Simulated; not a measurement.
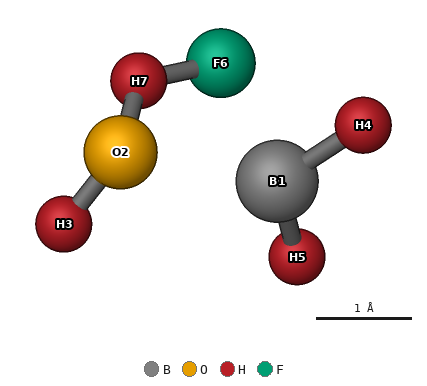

Figure 1. The structure as given in the input (ball-and-stick view, seen on its broad side; atoms are numbered from 1 in the order of the input). Bond lengths as drawn: B–H 1.19 Å, F–H 1.07 Å and H–O 1.01 to 1.11 Å.

**Geometry relaxation, with input and output: BH4OF**

- system: BH4OF
- method: RKS PBE-D4/def2-SVP

The input holds or restrains some coordinates. It belongs to a series of runs on one base structure; here: pulled along the bonds that form and break, towards end B. Figures and captions count atoms from 1; the log counts them from 0 in places.

## Output
```
The last accepted step is kept in [file] (removed where the run ends without a failure and the disk answers)
Engine: dft, aarch64-unknown-linux-gnu
Functional definition: PBE
  parameter kappa = 0.804
  parameter beta = 0.06672455060314922
  exchange = pbe_x(kappa = kappa, mu = beta*pi^2/3)
  correlation = pbe_c(beta = beta)
677 factors; their error is unknown
mean field evaluation 1: about -5490.0357 eV, gradient 4.8e1 eV
mean field evaluation 2: about -5479.5002 eV, gradient 8.9e1 eV
mean field evaluation 4: about -5494.1568 eV, gradient 4.5e0 eV
mean field evaluation 8: about -5494.1665 eV, gradient 1.4e-1 eV
mean field -5494.16657034 eV, -201.9068973801 hartree, gradient 3.5e-5 eV, S^2 0.000000; 0 other end points of the search recorded, 0 dependent functions left out
the calculation of the forces begins
reference -5494.16659849 eV, -201.9068984146 hartree; 13, 13 occupied and 49, 49 virtual orbitals, 677 factors
relax step   1: F+E_penalty+E_count = -5494.22961284 eV  Δ(F+E_penalty+E_count) = +0.000e0 eV  max|allowed force component| = 4.738e0 eV/Å  E_restraint = 28.94638230 eV  max|allowed force component, restraints' pulls added| = 3.539e1 eV/Å  Δτ_max = 0.0000 Å  (24 SCF iters, accepted)
  distance B 0 - F 5 = 1.6200 Å
  distance H 6 - O 1 = 1.1078 Å
  distance B 0 - O 1 = 1.7600 Å
  distance H 6 - F 5 = 1.0675 Å
these checks for a lower state are left out or cut short: starts, cluster_reference, orbital_swaps, neighbouring_geometries, increment
677 factors; their error is unknown
mean field evaluation 16: about -5493.5683 eV, gradient 2.0e1 eV
mean field -5494.97777170 eV, -201.9367084804 hartree, gradient 1.9e-5 eV, S^2 0.000000; 0 other end points of the search recorded, 0 dependent functions left out
the calculation of the forces begins
reference -5494.97779935 eV, -201.9367094962 hartree; 13, 13 occupied and 49, 49 virtual orbitals, 677 factors
relax step   2: F+E_penalty+E_count = -5495.03923770 eV  Δ(F+E_penalty+E_count) = -8.096e-1 eV  max|allowed force component| = 3.590e0 eV/Å  E_restraint = 12.42401103 eV  max|allowed force component, restraints' pulls added| = 2.205e1 eV/Å  Δτ_max = 0.1900 Å  (31 SCF iters, accepted)
  distance B 0 - F 5 = 1.5180 Å
  distance H 6 - O 1 = 1.0792 Å
  distance B 0 - O 1 = 2.0791 Å
  distance H 6 - F 5 = 1.4112 Å
these checks for a lower state are left out or cut short: starts, cluster_reference, orbital_swaps, neighbouring_geometries, increment
677 factors; their error is unknown
mean field -5495.54187455 eV, -201.9574388776 hartree, gradient 2.0e-5 eV, S^2 0.000000; 0 other end points of the search recorded, 0 dependent functions left out
the calculation of the forces begins
reference -5495.54190246 eV, -201.9574399032 hartree; 13, 13 occupied and 49, 49 virtual orbitals, 677 factors
relax step   3: F+E_penalty+E_count = -5495.60206637 eV  Δ(F+E_penalty+E_count) = -5.628e-1 eV  max|allowed force component| = 2.422e0 eV/Å  E_restraint = 2.95232510 eV  max|allowed force component, restraints' pulls added| = 1.060e1 eV/Å  Δτ_max = 0.1948 Å  (30 SCF iters, accepted)
  distance B 0 - F 5 = 1.3929 Å
  distance H 6 - O 1 = 0.9995 Å
  distance B 0 - O 1 = 2.3520 Å
  distance H 6 - F 5 = 1.7666 Å
these checks for a lower state are left out or cut short: starts, cluster_reference, orbital_swaps, neighbouring_geometries, increment
677 factors; their error is unknown
mean field evaluation 32: about -5495.4317 eV, gradient 1.0e1 eV
mean field -5495.74260365 eV, -201.9648155360 hartree, gradient 2.5e-5 eV, S^2 0.000000; 0 other end points of the search recorded, 0 dependent functions left out
the calculation of the forces begins
reference -5495.74263274 eV, -201.9648166049 hartree; 13, 13 occupied and 49, 49 virtual orbitals, 677 factors
relax step   4: F+E_penalty+E_count = -5495.80134180 eV  Δ(F+E_penalty+E_count) = -1.993e-1 eV  max|allowed force component| = 1.625e0 eV/Å  E_restraint = 0.05115531 eV  max|allowed force component, restraints' pulls added| = 2.282e0 eV/Å  Δτ_max = 0.1945 Å  (30 SCF iters, accepted)
  distance B 0 - F 5 = 1.3134 Å
  distance H 6 - O 1 = 0.9791 Å
  distance B 0 - O 1 = 2.5892 Å
  distance H 6 - F 5 = 2.0755 Å
these checks for a lower state are left out or cut short: starts, cluster_reference, orbital_swaps, neighbouring_geometries, increment
677 factors; their error is unknown
mean field -5495.66546120 eV, -201.9619806031 hartree, gradient 2.1e-5 eV, S^2 0.000000; 0 other end points of the search recorded, 0 dependent functions left out
the calculation of the forces begins
reference -5495.66548982 eV, -201.9619816551 hartree; 13, 13 occupied and 49, 49 virtual orbitals, 677 factors
relax step   5: F+E_penalty+E_count = -5495.72279904 eV  Δ(F+E_penalty+E_count) = +7.854e-2 eV  max|allowed force component| = 9.631e-1 eV/Å  E_restraint = 0.01239507 eV  max|allowed force component, restraints' pulls added| = 1.013e0 eV/Å  Δτ_max = 0.2000 Å  (32 SCF iters, rejected (line search))
  distance B 0 - F 5 = 1.3454 Å
  distance H 6 - O 1 = 0.9999 Å
  distance B 0 - O 1 = 2.6014 Å
  distance H 6 - F 5 = 2.1221 Å
these checks for a lower state are left out or cut short: starts, cluster_reference, orbital_swaps, neighbouring_geometries, increment
677 factors; their error is unknown
mean field -5495.78601606 eV, -201.9664109127 hartree, gradient 2.1e-5 eV, S^2 0.000000; 0 other end points of the search recorded, 0 dependent functions left out
the calculation of the forces begins
reference -5495.78604516 eV, -201.9664119820 hartree; 13, 13 occupied and 49, 49 virtual orbitals, 677 factors
relax step   6: F+E_penalty+E_count = -5495.84450555 eV  Δ(F+E_penalty+E_count) = -4.316e-2 eV  max|allowed force component| = 7.783e-1 eV/Å  E_restraint = 0.01026792 eV  max|allowed force component, restraints' pulls added| = 5.478e-1 eV/Å  Δτ_max = 0.1000 Å  (25 SCF iters, accepted)
  distance B 0 - F 5 = 1.3304 Å
  distance H 6 - O 1 = 0.9936 Å
  distance B 0 - O 1 = 2.5935 Å
  distance H 6 - F 5 = 2.1141 Å
these checks for a lower state are left out or cut short: starts, cluster_reference, orbital_swaps, neighbouring_geometries, increment
677 factors; their error is unknown
mean field -5495.79422975 eV, -201.9667127603 hartree, gradient 1.9e-5 eV, S^2 0.000000; 0 other end points of the search recorded, 0 dependent functions left out
the calculation of the forces begins
reference -5495.79425884 eV, -201.9667138292 hartree; 13, 13 occupied and 49, 49 virtual orbitals, 677 factors
relax step   7: F+E_penalty+E_count = -5495.85256035 eV  Δ(F+E_penalty+E_count) = -8.055e-3 eV  max|allowed force component| = 6.243e-1 eV/Å  E_restraint = 0.01062660 eV  max|allowed force component, restraints' pulls added| = 1.811e-1 eV/Å  Δτ_max = 0.0927 Å  (26 SCF iters, accepted)
  distance B 0 - F 5 = 1.3349 Å
  distance H 6 - O 1 = 0.9913 Å
  distance B 0 - O 1 = 2.5986 Å
  distance H 6 - F 5 = 2.1229 Å
these checks for a lower state are left out or cut short: starts, cluster_reference, orbital_swaps, neighbouring_geometries, increment
677 factors; their error is unknown
mean field evaluation 64: about -5495.7984 eV, gradient 6.2e-2 eV
mean field -5495.79841481 eV, -201.9668665583 hartree, gradient 1.7e-5 eV, S^2 0.000000; 0 other end points of the search recorded, 0 dependent functions left out
the calculation of the forces begins
reference -5495.79844394 eV, -201.9668676289 hartree; 13, 13 occupied and 49, 49 virtual orbitals, 677 factors
relax step   8: F+E_penalty+E_count = -5495.85670311 eV  Δ(F+E_penalty+E_count) = -4.143e-3 eV  max|allowed force component| = 6.159e-1 eV/Å  E_restraint = 0.01141042 eV  max|allowed force component, restraints' pulls added| = 2.689e-2 eV/Å  Δτ_max = 0.0493 Å  (26 SCF iters, accepted)
```

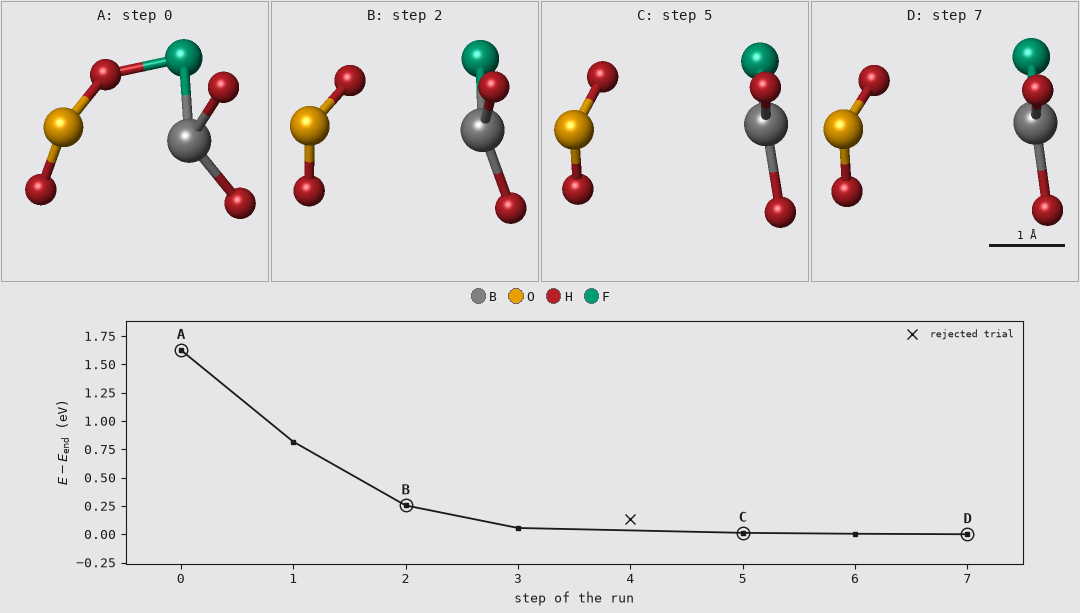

Figure 2. Frames of the restrained relaxation (ball-and-stick view, seen at a tilt) above the curves, on which the letters mark them (the first geometry is step 0 here and step 1 in the log).

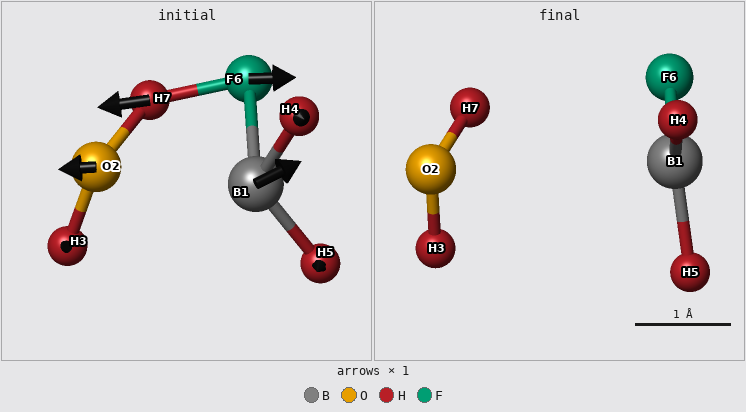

Figure 3. Before (left) and after (right) the restrained relaxation, at one scale (ball-and-stick view, seen at a tilt). The black arrows give the displacements, at true length. After 7 geometry steps the energy has fallen by 1.627 eV. The largest force component goes from 4.7 to 0.62 eV/Å. The line search rejected the trial step at point 4 (counted from 0) and went back. The largest moves after the best rigid fit, 0.56 Å, are those of B1 and H7. By element the largest moves are H 0.56 Å, B 0.56 Å, F 0.50 Å, O 0.40 Å. Among the contacts that change: F6–H7 1.068 → 2.125 Å, B1–F6 1.620 → 1.335 Å, O2–H7 1.108 → 0.991 Å, O2–H3 1.010 → 0.977 Å. Bonds break: F6–H7 (1.07 → 2.12 Å). Among the angles that change: H4–B1–F6 96.8° → 117.9°, H5–B1–F6 101.3° → 117.0°, H3–O2–H7 113.4° → 102.1°. (Atoms are counted from 1 in the order of the input.)

```
  distance B 0 - F 5 = 1.3351 Å
  distance H 6 - O 1 = 0.9912 Å
  distance B 0 - O 1 = 2.5974 Å
  distance H 6 - F 5 = 2.1246 Å
677 factors; their error is unknown
mean field -5495.79841481 eV, -201.9668665583 hartree, gradient 1.7e-5 eV, S^2 0.000000; 1 other end points of the search recorded, 0 dependent functions left out
the calculation of the forces begins
reference -5495.79844394 eV, -201.9668676289 hartree; 13, 13 occupied and 49, 49 virtual orbitals, 677 factors
Total energy: -5495.85673224 eV, -201.9690096844 hartree
Atom 0 at     0.040192     0.388549    -0.398733 Å, force     0.015484    -0.490387     0.207324 eV/Å
Atom 1 at    -0.002771    -0.096899     2.152568 Å, force     0.019676     0.615895    -0.458958 eV/Å
Atom 2 at    -0.965227    -0.264067     2.162258 Å, force     0.000538    -0.006471     0.022851 eV/Å
Atom 3 at     1.101105    -0.124876    -0.697579 Å, force    -0.009664     0.006906     0.013211 eV/Å
Atom 4 at    -1.051309    -0.117991    -0.590066 Å, force    -0.017606    -0.010180    -0.005441 eV/Å
Atom 5 at     0.055460     1.655947     0.020648 Å, force     0.010967     0.484919     0.006347 eV/Å
Atom 6 at     0.036149     0.881536     1.999005 Å, force    -0.019396    -0.600683     0.214666 eV/Å
Dipole moment:    -0.300442     0.108532     0.113752 e Å
```

## Trajectory as extended XYZ (Å, eV, eV/Å), 8 frames, from step=1 to step=8
```
7
Properties=species:S:1:pos:R:3:forces:R:3 step=1 energy=-5494.22961
B     0.0000    0.0000    0.0000    0.1374   3.1068   2.1926
O     0.0000    0.0000    1.7600   -1.3699  -4.7375   0.5983
H    -0.9095   -0.2814    2.0971    1.3417   0.3353  -0.4480
H     1.0305    0.0000   -0.5950    0.7276  -1.2677   0.1429
H    -1.0305    0.0000   -0.5950   -0.7890  -0.9905   0.1599
F     0.0726    1.5356    0.5108    0.2136   3.7372  -4.1758
H     0.0505    1.0680    1.4702   -0.2613  -0.1836   1.5301
7
Properties=species:S:1:pos:R:3:forces:R:3 step=2 energy=-5495.03924
B     0.0062    0.1237   -0.1258    0.3755   3.5898   1.2877
O     0.0066   -0.0286    1.9478    0.0858   0.3976  -1.5132
H    -0.9242   -0.2963    2.1183    0.2094   0.4225   0.0269
H     1.0650   -0.0261   -0.6160    0.8136  -1.3168  -0.0183
H    -1.0614   -0.0187   -0.6130   -0.8152  -1.0052   0.1784
F     0.0779    1.5716    0.3243   -0.1962  -0.3459  -0.8803
H     0.0436    0.9966    1.6126   -0.4729  -1.7421   0.9187
7
Properties=species:S:1:pos:R:3:forces:R:3 step=3 energy=-5495.60207
B     0.0139    0.2463   -0.2580    0.1987   2.4218   0.4139
O     0.0167   -0.0411    2.0765    0.0598   0.2132  -0.7934
H    -0.9295   -0.2880    2.1210    0.0636   0.2500   0.0803
H     1.0857   -0.0500   -0.6207    0.8418  -1.2528  -0.1788
H    -1.0795   -0.0375   -0.6118   -0.6610  -0.8847   0.0974
F     0.0746    1.5763    0.1514   -0.2658  -0.0328  -0.1244
H     0.0316    0.9163    1.7896   -0.2371  -0.7147   0.5049
7
Properties=species:S:1:pos:R:3:forces:R:3 step=4 energy=-5495.80134
B     0.0222    0.3736   -0.4047    0.1117  -1.1284   0.2430
O     0.0199   -0.0769    2.1450   -0.1310   0.0150  -0.3247
H    -0.9362   -0.2830    2.1245    0.0721   0.0145   0.0655
H     1.1187   -0.1108   -0.6174   -0.2132  -0.2934  -0.2426
H    -1.1013   -0.0809   -0.5921    0.2442  -0.1461  -0.1326
F     0.0621    1.6141    0.0247   -0.0938   1.6254   0.2404
H     0.0282    0.8861    1.9680    0.0101  -0.0869   0.1509
7
Properties=species:S:1:pos:R:3:forces:R:3 step=5 energy=-5495.72280 accepted=F
B     0.0584    0.4340   -0.3415   -0.1245  -0.4322  -0.9124
O    -0.0102   -0.1195    2.1995   -0.0609   0.9631  -0.8616
H    -0.9636   -0.3105    2.3207    0.1167   0.0455  -0.0898
H     1.0691   -0.1430   -0.6941    0.2535   0.1782   0.4020
H    -1.0068   -0.1009   -0.6080   -0.1759   0.2061   0.4034
F     0.0877    1.7503   -0.0644    0.0074  -0.2389   0.3375
H    -0.0210    0.8119    1.8358   -0.0162  -0.7218   0.7209
7
Properties=species:S:1:pos:R:3:forces:R:3 step=6 energy=-5495.84451
B     0.0272    0.3775   -0.4087    0.0097  -0.6378   0.2755
O    -0.0057   -0.1164    2.1372   -0.1719   0.6526  -0.4077
H    -0.9839   -0.2039    2.1628    0.2640   0.0307   0.0197
H     1.1241   -0.0977   -0.6507   -0.1510  -0.0552  -0.0708
H    -1.0635   -0.1289   -0.6373    0.1588  -0.0532  -0.0496
F     0.0038    1.6301    0.0391   -0.0045   0.7783   0.0333
H     0.1116    0.8615    2.0056   -0.1050  -0.7156   0.1996
7
Properties=species:S:1:pos:R:3:forces:R:3 step=7 energy=-5495.85256
B     0.0498    0.3882   -0.3996   -0.1926  -0.5276   0.2539
O    -0.0240   -0.1072    2.1503    0.1747   0.6243  -0.4347
H    -0.9905   -0.2391    2.1546   -0.0572   0.0072   0.0046
H     1.1103   -0.1007   -0.7294    0.0312  -0.0363  -0.0016
H    -1.0438   -0.1418   -0.5476    0.1128   0.0500  -0.0502
F     0.0549    1.6542    0.0237    0.0128   0.4977   0.0025
H     0.0570    0.8687    1.9960   -0.0816  -0.6154   0.2255
7
Properties=species:S:1:pos:R:3:forces:R:3 step=8 energy=-5495.85670
B     0.0402    0.3885   -0.3987    0.0155  -0.4904   0.2073
O    -0.0028   -0.0969    2.1526    0.0197   0.6159  -0.4590
H    -0.9652   -0.2641    2.1623    0.0005  -0.0065   0.0229
H     1.1011   -0.1249   -0.6976   -0.0097   0.0069   0.0132
H    -1.0513   -0.1180   -0.5901   -0.0176  -0.0102  -0.0054
F     0.0555    1.6559    0.0206    0.0110   0.4849   0.0063
H     0.0361    0.8815    1.9990   -0.0194  -0.6007   0.2147
```

The run was set up as follows.

## Input file
```yaml
crystal:
  periodic: [false, false, false]
  atoms:
    - { symbol: B, position_ang: [0.0, 0.0, 0.0] }
    - { symbol: O, position_ang: [0.0, 0.0, 1.76] }
    - { symbol: H, position_ang: [-0.9095, -0.2814, 2.0971] }
    - { symbol: H, position_ang: [1.0305, 0.0, -0.595] }
    - { symbol: H, position_ang: [-1.0305, 0.0, -0.595] }
    - { symbol: F, position_ang: [0.0726, 1.5356, 0.5108] }
    - { symbol: H, position_ang: [0.0505, 1.068, 1.4702] }
basis:
  gaussian: { orbitals: def2-SVP }
hamiltonian:
  xc: pbe
  dispersion: d4
relax:
  f_tol: 0.15
  max_steps: 25
  restrain:
    - { distance: [0, 5], at: 1.32, k: 30.0 }
    - { distance: [6, 1], at: 1.01, k: 30.0 }
    - { distance: [0, 1], at: 2.61, k: 30.0 }
    - { distance: [6, 5], at: 2.12, k: 30.0 }
```

Launched with:
```bash
dft run input.yaml --threads 1 --pin off --max-ram 2048MiB --backend cpu --events-out ev --progress --plain --runs-dir out
```

## Results in brief

| quantity | value |
| --- | --- |
| outcome | converged under the restraints of the input |
| total energy | −5495.8567 eV |
| mean-field energy | −5495.7984 eV |
| largest force (length of the vector) at the end, held atoms and coordinates included | 0.768 eV/Å |
| hardware | 1 thread of Arm Neoverse V2, 24 GiB of memory available, shared host |
| wall time | 11 s |
| peak memory | 0.12 GiB |
